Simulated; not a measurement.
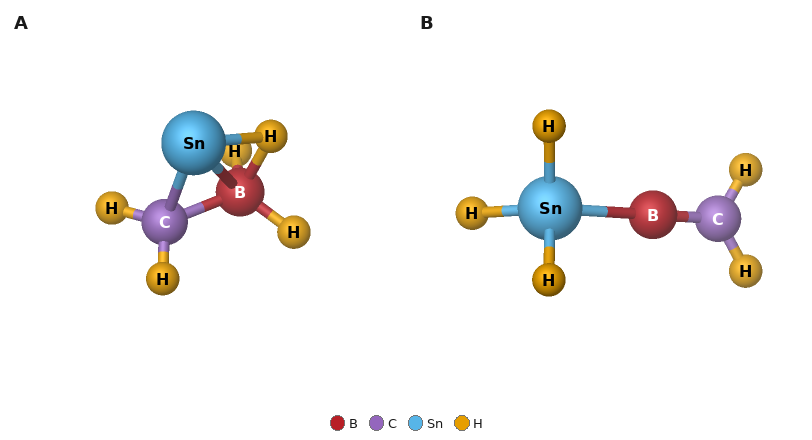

2 stationary structures of one formula. Geometries: PBE0-D4/def2-TZVP. Electronic energies: RHF-CCSD(T) (frozen core)/def2-TZVPP, without zero-point energy. No frequency run is at hand to confirm each as a minimum. Each is one conformer, not always the lowest.

Question: Which is lowest in energy, and by how much?

Answer: A is lowest (Cs); B lies 143.1 kJ/mol above it (Cs).

Give E(B) − E(A) in kJ/mol at these levels too: PBE0-D4/def2-TZVPP; ωB97M-V/def2-TZVPP; r2SCAN-D4/def2-TZVPP; RHF-CCSD(T) (frozen core)/def2-TZVPP; B3LYP-D4/def2-TZVPP; PBE-D4/def2-TZVPP; PBE0-D4/def2-TZVP.

```csv
level,E(B) − E(A) (kJ/mol)
PBE0-D4/def2-TZVPP,+165.5
ωB97M-V/def2-TZVPP,+147.1
r2SCAN-D4/def2-TZVPP,+158.2
RHF-CCSD(T) (frozen core)/def2-TZVPP,+143.1
B3LYP-D4/def2-TZVPP,+154.6
PBE-D4/def2-TZVPP,+173.6
PBE0-D4/def2-TZVP,+165.2
```

Time and hardware: 14 timed runs behind this (inputs of 8 atoms) took 1.9 to 66 s of wall time each (median 4 s), on 2 threads of Arm Neoverse V1. The hosts were shared with other jobs. The program was a development build.
